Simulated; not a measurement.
# Molecular dynamics of SnNH7S (part 1 of 5)

System: SnNH7S.
Method: UKS PBE-D4/def2-SVP.

It belongs to a series of runs on one base structure; here: dynamics from the highest image of the converged band. Figures and captions count atoms from 1; the log counts them from 0 in places.

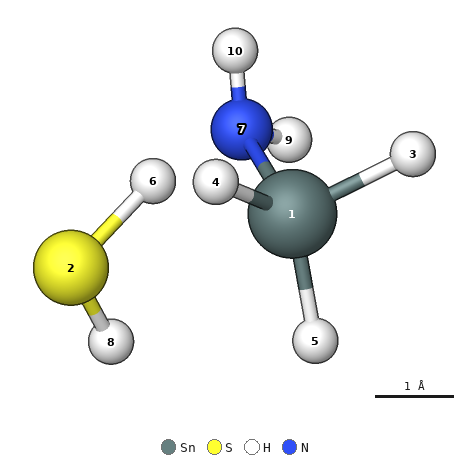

Figure 1. The structure as given in the input (ball-and-stick view, seen at a tilt; atoms are numbered from 1 in the order of the input). Sticks mark near contacts. Bond lengths as drawn: H–N 1.03 Å, H–S 1.36 to 1.64 Å, H–Sn 1.71 to 1.75 Å and N–Sn 2.18 Å.

Key numbers

- outcome: finished
- mean temperature over the second half: 145 K
- trajectory: 200 steps, 100 fs
- ensemble: nve
- temperature in the input: 100.0 K
- time step: 0.5 fs
- potential energy (last step): −18258.5916 eV
- mean-field energy (last step): −18258.4028 eV
- largest force (length of the vector) (last step): 0.661 eV/Å
- hardware: 2 threads of Arm Neoverse V2, 24 GiB of memory available, shared host
- wall time: 6.7 min (CPU time 13 min)
- peak memory: 0.16 GiB

Remarks

So short a trajectory is not equilibrated.

Input
```yaml
crystal:
  periodic: [false, false, false]
  atoms:
    - { symbol: Sn, position_ang: [-0.84446, 0.339629, -0.863897] }
    - { symbol: S, position_ang: [0.948086, 1.392512, 1.551096] }
    - { symbol: H, position_ang: [-1.656233, -0.756129, -1.964787] }
    - { symbol: H, position_ang: [-2.043679, 1.145008, 0.057522] }
    - { symbol: H, position_ang: [0.305469, 1.225148, -1.778416] }
    - { symbol: H, position_ang: [0.691621, -0.174524, 1.129455] }
    - { symbol: "N", position_ang: [0.169638, -1.135222, 0.376214] }
    - { symbol: H, position_ang: [2.063385, 1.455499, 0.770962] }
    - { symbol: H, position_ang: [0.842854, -1.718761, -0.143356] }
    - { symbol: H, position_ang: [-0.476781, -1.773457, 0.865203] }
magnetization:
  spin_polarized: true
basis:
  gaussian: { orbitals: def2-SVP }
hamiltonian:
  xc: pbe
  dispersion: d4
md:
  timestep: 0.5
  n_steps: 200
  ensemble: nve
  temperature: 100.0
  initial_velocities: maxwell_boltzmann
  seed: 4340
```

Command:
```bash
dft run input.yaml --threads 2 --pin off --max-ram 3072MiB --backend cpu --events-out ev --progress --plain --runs-dir out
```

What the program printed
```
Engine: dft, aarch64-unknown-linux-gnu
Functional definition: PBE
  parameter kappa = 0.804
  parameter beta = 0.06672455060314922
  exchange = pbe_x(kappa = kappa, mu = beta*pi^2/3)
  correlation = pbe_c(beta = beta)
1074 factors; their error is unknown
mean field evaluation 1: about -18251.4618 eV, gradient 4.0e1 eV
mean field evaluation 2: about -18226.6965 eV, gradient 7.6e1 eV
mean field evaluation 4: about -18258.1393 eV, gradient 5.9e0 eV
mean field evaluation 8: about -18258.3699 eV, gradient 2.5e-1 eV
mean field evaluation 16: about -18258.3327 eV, gradient 1.5e-4 eV
mean field -18258.33266678 eV, -670.9813495619 hartree, gradient 2.3e-5 eV, S^2 0.000000; 0 other end points of the search recorded, 0 dependent functions left out
the calculation of the forces begins
reference -18258.33270808 eV, -670.9813510796 hartree; 26, 26 occupied and 67, 67 virtual orbitals, 1074 factors
md step     0: t =     0.00 fs  T =   100.0 K  F+E_penalty+E_count = -18258.53943673 eV  E_kin = 0.103408 eV  conserved = -18258.43602873 eV  (29 SCF iters)
these checks for a lower state are left out or cut short: starts, cluster_reference, orbital_swaps, neighbouring_geometries, increment
1074 factors; their error is unknown
mean field -18258.33122812 eV, -670.9812966921 hartree, gradient 1.4e-5 eV, S^2 0.000000; 0 other end points of the search recorded, 0 dependent functions left out
the calculation of the forces begins
reference -18258.33126939 eV, -670.9812982087 hartree; 26, 26 occupied and 67, 67 virtual orbitals, 1074 factors
md step     1: t =     0.50 fs  T =    98.7 K  F+E_penalty+E_count = -18258.53811977 eV  E_kin = 0.102111 eV  conserved = -18258.43600857 eV  (29 SCF iters)
[... from here on the SCF iterations and repeated set-up lines of each step are left out, up to the last step ...]
md step     2: t =     1.00 fs  T =    95.4 K  F+E_penalty+E_count = -18258.53454754 eV  E_kin = 0.098607 eV  conserved = -18258.43594084 eV  (30 SCF iters)
md step     3: t =     1.50 fs  T =    90.8 K  F+E_penalty+E_count = -18258.52979615 eV  E_kin = 0.093945 eV  conserved = -18258.43585125 eV  (30 SCF iters)
md step     4: t =     2.00 fs  T =    86.5 K  F+E_penalty+E_count = -18258.52526808 eV  E_kin = 0.089490 eV  conserved = -18258.43577845 eV  (23 SCF iters)
md step     5: t =     2.50 fs  T =    83.5 K  F+E_penalty+E_count = -18258.52209618 eV  E_kin = 0.086341 eV  conserved = -18258.43575504 eV  (23 SCF iters)
md step     6: t =     3.00 fs  T =    82.1 K  F+E_penalty+E_count = -18258.52064833 eV  E_kin = 0.084859 eV  conserved = -18258.43578888 eV  (23 SCF iters)
md step     7: t =     3.50 fs  T =    81.8 K  F+E_penalty+E_count = -18258.52040706 eV  E_kin = 0.084548 eV  conserved = -18258.43585905 eV  (24 SCF iters)
md step     8: t =     4.00 fs  T =    81.6 K  F+E_penalty+E_count = -18258.52028633 eV  E_kin = 0.084358 eV  conserved = -18258.43592873 eV  (24 SCF iters)
md step     9: t =     4.50 fs  T =    80.5 K  F+E_penalty+E_count = -18258.51919367 eV  E_kin = 0.083228 eV  conserved = -18258.43596589 eV  (23 SCF iters)
md step    10: t =     5.00 fs  T =    77.9 K  F+E_penalty+E_count = -18258.51653078 eV  E_kin = 0.080574 eV  conserved = -18258.43595658 eV  (23 SCF iters)
md step    11: t =     5.50 fs  T =    74.0 K  F+E_penalty+E_count = -18258.51241536 eV  E_kin = 0.076507 eV  conserved = -18258.43590828 eV  (24 SCF iters)
md step    12: t =     6.00 fs  T =    69.4 K  F+E_penalty+E_count = -18258.50757954 eV  E_kin = 0.071738 eV  conserved = -18258.43584194 eV  (24 SCF iters)
md step    13: t =     6.50 fs  T =    65.1 K  F+E_penalty+E_count = -18258.50305024 eV  E_kin = 0.067268 eV  conserved = -18258.43578186 eV  (24 SCF iters)
md step    14: t =     7.00 fs  T =    61.9 K  F+E_penalty+E_count = -18258.49976445 eV  E_kin = 0.064016 eV  conserved = -18258.43574842 eV  (24 SCF iters)
md step    15: t =     7.50 fs  T =    60.4 K  F+E_penalty+E_count = -18258.49824639 eV  E_kin = 0.062494 eV  conserved = -18258.43575238 eV  (24 SCF iters)
md step    16: t =     8.00 fs  T =    60.6 K  F+E_penalty+E_count = -18258.49843140 eV  E_kin = 0.062638 eV  conserved = -18258.43579344 eV  (24 SCF iters)
md step    17: t =     8.50 fs  T =    61.7 K  F+E_penalty+E_count = -18258.49967154 eV  E_kin = 0.063812 eV  conserved = -18258.43585999 eV  (24 SCF iters)
md step    18: t =     9.00 fs  T =    62.9 K  F+E_penalty+E_count = -18258.50092499 eV  E_kin = 0.064994 eV  conserved = -18258.43593082 eV  (31 SCF iters)
md step    19: t =     9.50 fs  T =    63.0 K  F+E_penalty+E_count = -18258.50109400 eV  E_kin = 0.065114 eV  conserved = -18258.43598033 eV  (30 SCF iters)
md step    20: t =    10.00 fs  T =    61.3 K  F+E_penalty+E_count = -18258.49942641 eV  E_kin = 0.063439 eV  conserved = -18258.43598700 eV  (31 SCF iters)
md step    21: t =    10.50 fs  T =    57.9 K  F+E_penalty+E_count = -18258.49584495 eV  E_kin = 0.059901 eV  conserved = -18258.43594373 eV  (31 SCF iters)
md step    22: t =    11.00 fs  T =    53.4 K  F+E_penalty+E_count = -18258.49104658 eV  E_kin = 0.055182 eV  conserved = -18258.43586475 eV  (31 SCF iters)
md step    23: t =    11.50 fs  T =    48.8 K  F+E_penalty+E_count = -18258.48627123 eV  E_kin = 0.050488 eV  conserved = -18258.43578313 eV  (24 SCF iters)
md step    24: t =    12.00 fs  T =    45.5 K  F+E_penalty+E_count = -18258.48278822 eV  E_kin = 0.047052 eV  conserved = -18258.43573602 eV  (24 SCF iters)
md step    25: t =    12.50 fs  T =    44.1 K  F+E_penalty+E_count = -18258.48132775 eV  E_kin = 0.045583 eV  conserved = -18258.43574467 eV  (24 SCF iters)
md step    26: t =    13.00 fs  T =    44.4 K  F+E_penalty+E_count = -18258.48175766 eV  E_kin = 0.045955 eV  conserved = -18258.43580234 eV  (24 SCF iters)
md step    27: t =    13.50 fs  T =    45.7 K  F+E_penalty+E_count = -18258.48318477 eV  E_kin = 0.047306 eV  conserved = -18258.43587894 eV  (24 SCF iters)
md step    28: t =    14.00 fs  T =    46.9 K  F+E_penalty+E_count = -18258.48441241 eV  E_kin = 0.048474 eV  conserved = -18258.43593858 eV  (24 SCF iters)
md step    29: t =    14.50 fs  T =    46.9 K  F+E_penalty+E_count = -18258.48449384 eV  E_kin = 0.048537 eV  conserved = -18258.43595731 eV  (30 SCF iters)
md step    30: t =    15.00 fs  T =    45.6 K  F+E_penalty+E_count = -18258.48311077 eV  E_kin = 0.047180 eV  conserved = -18258.43593126 eV  (30 SCF iters)
md step    31: t =    15.50 fs  T =    43.3 K  F+E_penalty+E_count = -18258.48064550 eV  E_kin = 0.044772 eV  conserved = -18258.43587398 eV  (30 SCF iters)
md step    32: t =    16.00 fs  T =    40.8 K  F+E_penalty+E_count = -18258.47797858 eV  E_kin = 0.042170 eV  conserved = -18258.43580821 eV  (29 SCF iters)
md step    33: t =    16.50 fs  T =    39.0 K  F+E_penalty+E_count = -18258.47613688 eV  E_kin = 0.040380 eV  conserved = -18258.43575664 eV  (30 SCF iters)
md step    34: t =    17.00 fs  T =    38.9 K  F+E_penalty+E_count = -18258.47593188 eV  E_kin = 0.040196 eV  conserved = -18258.43573605 eV  (30 SCF iters)
md step    35: t =    17.50 fs  T =    40.6 K  F+E_penalty+E_count = -18258.47769170 eV  E_kin = 0.041938 eV  conserved = -18258.43575330 eV  (30 SCF iters)
md step    36: t =    18.00 fs  T =    43.9 K  F+E_penalty+E_count = -18258.48115166 eV  E_kin = 0.045348 eV  conserved = -18258.43580399 eV  (30 SCF iters)
md step    37: t =    18.50 fs  T =    48.0 K  F+E_penalty+E_count = -18258.48552814 eV  E_kin = 0.049656 eV  conserved = -18258.43587247 eV  (30 SCF iters)
md step    38: t =    19.00 fs  T =    52.1 K  F+E_penalty+E_count = -18258.48976869 eV  E_kin = 0.053833 eV  conserved = -18258.43593593 eV  (30 SCF iters)
md step    39: t =    19.50 fs  T =    55.1 K  F+E_penalty+E_count = -18258.49291937 eV  E_kin = 0.056950 eV  conserved = -18258.43596912 eV  (30 SCF iters)
md step    40: t =    20.00 fs  T =    56.6 K  F+E_penalty+E_count = -18258.49450622 eV  E_kin = 0.058549 eV  conserved = -18258.43595690 eV  (30 SCF iters)
md step    41: t =    20.50 fs  T =    56.9 K  F+E_penalty+E_count = -18258.49476666 eV  E_kin = 0.058865 eV  conserved = -18258.43590213 eV  (30 SCF iters)
md step    42: t =    21.00 fs  T =    56.8 K  F+E_penalty+E_count = -18258.49459399 eV  E_kin = 0.058765 eV  conserved = -18258.43582931 eV  (30 SCF iters)
md step    43: t =    21.50 fs  T =    57.4 K  F+E_penalty+E_count = -18258.49515454 eV  E_kin = 0.059380 eV  conserved = -18258.43577466 eV  (30 SCF iters)
md step    44: t =    22.00 fs  T =    59.5 K  F+E_penalty+E_count = -18258.49732516 eV  E_kin = 0.061557 eV  conserved = -18258.43576846 eV  (30 SCF iters)
md step    45: t =    22.50 fs  T =    63.3 K  F+E_penalty+E_count = -18258.50123347 eV  E_kin = 0.065417 eV  conserved = -18258.43581695 eV  (30 SCF iters)
md step    46: t =    23.00 fs  T =    67.9 K  F+E_penalty+E_count = -18258.50616409 eV  E_kin = 0.070266 eV  conserved = -18258.43589836 eV  (30 SCF iters)
md step    47: t =    23.50 fs  T =    72.4 K  F+E_penalty+E_count = -18258.51088632 eV  E_kin = 0.074910 eV  conserved = -18258.43597600 eV  (29 SCF iters)
md step    48: t =    24.00 fs  T =    75.6 K  F+E_penalty+E_count = -18258.51421558 eV  E_kin = 0.078198 eV  conserved = -18258.43601732 eV  (30 SCF iters)
md step    49: t =    24.50 fs  T =    76.9 K  F+E_penalty+E_count = -18258.51551844 eV  E_kin = 0.079511 eV  conserved = -18258.43600760 eV  (30 SCF iters)
md step    50: t =    25.00 fs  T =    76.4 K  F+E_penalty+E_count = -18258.51494809 eV  E_kin = 0.078995 eV  conserved = -18258.43595278 eV  (30 SCF iters)
md step    51: t =    25.50 fs  T =    74.9 K  F+E_penalty+E_count = -18258.51336025 eV  E_kin = 0.077487 eV  conserved = -18258.43587369 eV  (29 SCF iters)
md step    52: t =    26.00 fs  T =    73.7 K  F+E_penalty+E_count = -18258.51199350 eV  E_kin = 0.076197 eV  conserved = -18258.43579677 eV  (30 SCF iters)
md step    53: t =    26.50 fs  T =    73.8 K  F+E_penalty+E_count = -18258.51205357 eV  E_kin = 0.076307 eV  conserved = -18258.43574611 eV  (30 SCF iters)
md step    54: t =    27.00 fs  T =    76.0 K  F+E_penalty+E_count = -18258.51433314 eV  E_kin = 0.078596 eV  conserved = -18258.43573718 eV  (30 SCF iters)
md step    55: t =    27.50 fs  T =    80.5 K  F+E_penalty+E_count = -18258.51896724 eV  E_kin = 0.083194 eV  conserved = -18258.43577327 eV  (30 SCF iters)
md step    56: t =    28.00 fs  T =    86.6 K  F+E_penalty+E_count = -18258.52538568 eV  E_kin = 0.089542 eV  conserved = -18258.43584389 eV  (30 SCF iters)
md step    57: t =    28.50 fs  T =    93.4 K  F+E_penalty+E_count = -18258.53248268 eV  E_kin = 0.096556 eV  conserved = -18258.43592695 eV  (30 SCF iters)
md step    58: t =    29.00 fs  T =    99.6 K  F+E_penalty+E_count = -18258.53896923 eV  E_kin = 0.102975 eV  conserved = -18258.43599409 eV  (30 SCF iters)
md step    59: t =    29.50 fs  T =   104.2 K  F+E_penalty+E_count = -18258.54381208 eV  E_kin = 0.107791 eV  conserved = -18258.43602144 eV  (29 SCF iters)
md step    60: t =    30.00 fs  T =   107.0 K  F+E_penalty+E_count = -18258.54659969 eV  E_kin = 0.110599 eV  conserved = -18258.43600025 eV  (30 SCF iters)
md step    61: t =    30.50 fs  T =   108.0 K  F+E_penalty+E_count = -18258.54766850 eV  E_kin = 0.111725 eV  conserved = -18258.43594340 eV  (29 SCF iters)
md step    62: t =    31.00 fs  T =   108.3 K  F+E_penalty+E_count = -18258.54789681 eV  E_kin = 0.112015 eV  conserved = -18258.43588134 eV  (28 SCF iters)
md step    63: t =    31.50 fs  T =   108.7 K  F+E_penalty+E_count = -18258.54823749 eV  E_kin = 0.112391 eV  conserved = -18258.43584656 eV  (29 SCF iters)
md step    64: t =    32.00 fs  T =   109.6 K  F+E_penalty+E_count = -18258.54922388 eV  E_kin = 0.113368 eV  conserved = -18258.43585566 eV  (28 SCF iters)
md step    65: t =    32.50 fs  T =   111.0 K  F+E_penalty+E_count = -18258.55071864 eV  E_kin = 0.114819 eV  conserved = -18258.43590004 eV  (30 SCF iters)
md step    66: t =    33.00 fs  T =   112.3 K  F+E_penalty+E_count = -18258.55203818 eV  E_kin = 0.116085 eV  conserved = -18258.43595362 eV  (29 SCF iters)
md step    67: t =    33.50 fs  T =   112.5 K  F+E_penalty+E_count = -18258.55235465 eV  E_kin = 0.116368 eV  conserved = -18258.43598704 eV  (29 SCF iters)
md step    68: t =    34.00 fs  T =   111.4 K  F+E_penalty+E_count = -18258.55114637 eV  E_kin = 0.115164 eV  conserved = -18258.43598267 eV  (29 SCF iters)
md step    69: t =    34.50 fs  T =   108.8 K  F+E_penalty+E_count = -18258.54847670 eV  E_kin = 0.112537 eV  conserved = -18258.43593997 eV  (30 SCF iters)
md step    70: t =    35.00 fs  T =   105.5 K  F+E_penalty+E_count = -18258.54501104 eV  E_kin = 0.109139 eV  conserved = -18258.43587250 eV  (29 SCF iters)
md step    71: t =    35.50 fs  T =   102.5 K  F+E_penalty+E_count = -18258.54180825 eV  E_kin = 0.106007 eV  conserved = -18258.43580142 eV  (29 SCF iters)
md step    72: t =    36.00 fs  T =   100.8 K  F+E_penalty+E_count = -18258.53998918 eV  E_kin = 0.104241 eV  conserved = -18258.43574807 eV  (25 SCF iters)
md step    73: t =    36.50 fs  T =   101.2 K  F+E_penalty+E_count = -18258.54039661 eV  E_kin = 0.104668 eV  conserved = -18258.43572862 eV  (25 SCF iters)
md step    74: t =    37.00 fs  T =   104.0 K  F+E_penalty+E_count = -18258.54333774 eV  E_kin = 0.107588 eV  conserved = -18258.43575021 eV  (30 SCF iters)
md step    75: t =    37.50 fs  T =   108.9 K  F+E_penalty+E_count = -18258.54847116 eV  E_kin = 0.112662 eV  conserved = -18258.43580897 eV  (30 SCF iters)
md step    76: t =    38.00 fs  T =   115.1 K  F+E_penalty+E_count = -18258.55487020 eV  E_kin = 0.118980 eV  conserved = -18258.43589065 eV  (30 SCF iters)
md step    77: t =    38.50 fs  T =   121.2 K  F+E_penalty+E_count = -18258.56125663 eV  E_kin = 0.125284 eV  conserved = -18258.43597277 eV  (29 SCF iters)
md step    78: t =    39.00 fs  T =   126.0 K  F+E_penalty+E_count = -18258.56635746 eV  E_kin = 0.130326 eV  conserved = -18258.43603122 eV  (30 SCF iters)
md step    79: t =    39.50 fs  T =   128.8 K  F+E_penalty+E_count = -18258.56928162 eV  E_kin = 0.133233 eV  conserved = -18258.43604903 eV  (29 SCF iters)
md step    80: t =    40.00 fs  T =   129.3 K  F+E_penalty+E_count = -18258.56978006 eV  E_kin = 0.133756 eV  conserved = -18258.43602430 eV  (30 SCF iters)
md step    81: t =    40.50 fs  T =   127.9 K  F+E_penalty+E_count = -18258.56827008 eV  E_kin = 0.132298 eV  conserved = -18258.43597213 eV  (29 SCF iters)
md step    82: t =    41.00 fs  T =   125.4 K  F+E_penalty+E_count = -18258.56559892 eV  E_kin = 0.129681 eV  conserved = -18258.43591745 eV  (30 SCF iters)
md step    83: t =    41.50 fs  T =   122.6 K  F+E_penalty+E_count = -18258.56265922 eV  E_kin = 0.126778 eV  conserved = -18258.43588149 eV  (30 SCF iters)
md step    84: t =    42.00 fs  T =   120.1 K  F+E_penalty+E_count = -18258.56005958 eV  E_kin = 0.124189 eV  conserved = -18258.43587101 eV  (29 SCF iters)
md step    85: t =    42.50 fs  T =   118.1 K  F+E_penalty+E_count = -18258.55801382 eV  E_kin = 0.122137 eV  conserved = -18258.43587727 eV  (29 SCF iters)
md step    86: t =    43.00 fs  T =   116.6 K  F+E_penalty+E_count = -18258.55646466 eV  E_kin = 0.120580 eV  conserved = -18258.43588506 eV  (29 SCF iters)
md step    87: t =    43.50 fs  T =   115.5 K  F+E_penalty+E_count = -18258.55531220 eV  E_kin = 0.119429 eV  conserved = -18258.43588353 eV  (30 SCF iters)
md step    88: t =    44.00 fs  T =   114.8 K  F+E_penalty+E_count = -18258.55458503 eV  E_kin = 0.118713 eV  conserved = -18258.43587155 eV  (30 SCF iters)
md step    89: t =    44.50 fs  T =   114.7 K  F+E_penalty+E_count = -18258.55446874 eV  E_kin = 0.118613 eV  conserved = -18258.43585549 eV  (29 SCF iters)
md step    90: t =    45.00 fs  T =   115.4 K  F+E_penalty+E_count = -18258.55521219 eV  E_kin = 0.119368 eV  conserved = -18258.43584461 eV  (30 SCF iters)
md step    91: t =    45.50 fs  T =   117.1 K  F+E_penalty+E_count = -18258.55698509 eV  E_kin = 0.121139 eV  conserved = -18258.43584628 eV  (29 SCF iters)
md step    92: t =    46.00 fs  T =   119.8 K  F+E_penalty+E_count = -18258.55975710 eV  E_kin = 0.123893 eV  conserved = -18258.43586404 eV  (29 SCF iters)
md step    93: t =    46.50 fs  T =   123.1 K  F+E_penalty+E_count = -18258.56323392 eV  E_kin = 0.127336 eV  conserved = -18258.43589760 eV  (30 SCF iters)
md step    94: t =    47.00 fs  T =   126.6 K  F+E_penalty+E_count = -18258.56685922 eV  E_kin = 0.130917 eV  conserved = -18258.43594265 eV  (30 SCF iters)
md step    95: t =    47.50 fs  T =   129.5 K  F+E_penalty+E_count = -18258.56988609 eV  E_kin = 0.133896 eV  conserved = -18258.43599050 eV  (29 SCF iters)
md step    96: t =    48.00 fs  T =   131.0 K  F+E_penalty+E_count = -18258.57152216 eV  E_kin = 0.135494 eV  conserved = -18258.43602837 eV  (29 SCF iters)
md step    97: t =    48.50 fs  T =   130.6 K  F+E_penalty+E_count = -18258.57114090 eV  E_kin = 0.135100 eV  conserved = -18258.43604139 eV  (29 SCF iters)
md step    98: t =    49.00 fs  T =   128.1 K  F+E_penalty+E_count = -18258.56851996 eV  E_kin = 0.132502 eV  conserved = -18258.43601787 eV  (30 SCF iters)
md step    99: t =    49.50 fs  T =   123.8 K  F+E_penalty+E_count = -18258.56402297 eV  E_kin = 0.128067 eV  conserved = -18258.43595592 eV  (30 SCF iters)
md step   100: t =    50.00 fs  T =   118.7 K  F+E_penalty+E_count = -18258.55862037 eV  E_kin = 0.122752 eV  conserved = -18258.43586839 eV  (31 SCF iters)
md step   101: t =    50.50 fs  T =   114.0 K  F+E_penalty+E_count = -18258.55368125 eV  E_kin = 0.117900 eV  conserved = -18258.43578104 eV  (25 SCF iters)
md step   102: t =    51.00 fs  T =   111.1 K  F+E_penalty+E_count = -18258.55057008 eV  E_kin = 0.114847 eV  conserved = -18258.43572266 eV  (24 SCF iters)
md step   103: t =    51.50 fs  T =   110.7 K  F+E_penalty+E_count = -18258.55020053 eV  E_kin = 0.114489 eV  conserved = -18258.43571191 eV  (24 SCF iters)
md step   104: t =    52.00 fs  T =   113.1 K  F+E_penalty+E_count = -18258.55274515 eV  E_kin = 0.116996 eV  conserved = -18258.43574902 eV  (24 SCF iters)
md step   105: t =    52.50 fs  T =   117.8 K  F+E_penalty+E_count = -18258.55762793 eV  E_kin = 0.121811 eV  conserved = -18258.43581720 eV  (25 SCF iters)
md step   106: t =    53.00 fs  T =   123.7 K  F+E_penalty+E_count = -18258.56377983 eV  E_kin = 0.127888 eV  conserved = -18258.43589206 eV  (24 SCF iters)
md step   107: t =    53.50 fs  T =   129.6 K  F+E_penalty+E_count = -18258.57001809 eV  E_kin = 0.134066 eV  conserved = -18258.43595246 eV  (30 SCF iters)
md step   108: t =    54.00 fs  T =   134.8 K  F+E_penalty+E_count = -18258.57538341 eV  E_kin = 0.139397 eV  conserved = -18258.43598678 eV  (30 SCF iters)
```
